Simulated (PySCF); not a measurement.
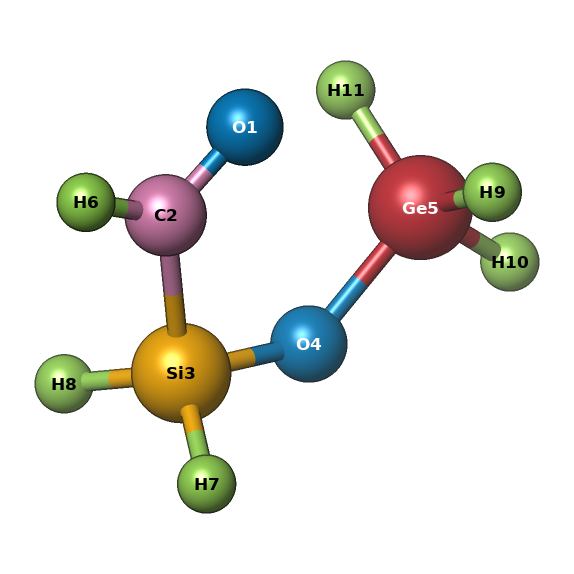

The computed structure is the end point of a GFN2-xTB optimisation. No frequency run is at hand to confirm it as a minimum. Properties computed with B3LYP/pcJ-1 (pcSseg-1 on Ge) indirect spin-spin coupling, non-relativistic, gas phase (PySCF 2.14.0). Isotopes: 13C, 1H, 17O, 29Si.

Give the spin–spin coupling constants of these pairs, with the number of bonds between them: C2/Si3, Si3/H7, Si3/H8, Si3/O4, O1/Si3, Si3/H6, Si3/H9, Si3/H10, Si3/H11.

| pair | bonds apart | J (Hz) |
| --- | --- | --- |
| C2, Si3 | 1 | −55.8 |
| Si3, H7 | 1 | −245.0 |
| Si3, H8 | 1 | −244.8 |
| Si3, O4 | 1 | −23.4 |
| O1, Si3 | 2 | 2.9 |
| Si3, H6 | 2 | −45.6 |
| Si3, H9 | 3 | 0.8 |
| Si3, H10 | 3 | −5.2 |
| Si3, H11 | 3 | 0.8 |

The geometry is semi-empirical. Around Ge, Si such bond lengths and angles can be off by a tenth of an ångström or more and by several degrees, and values that hang on the shape move with them.

The PySCF run behind this (11 atoms in its input) took 57 s on one thread (processor not recorded).
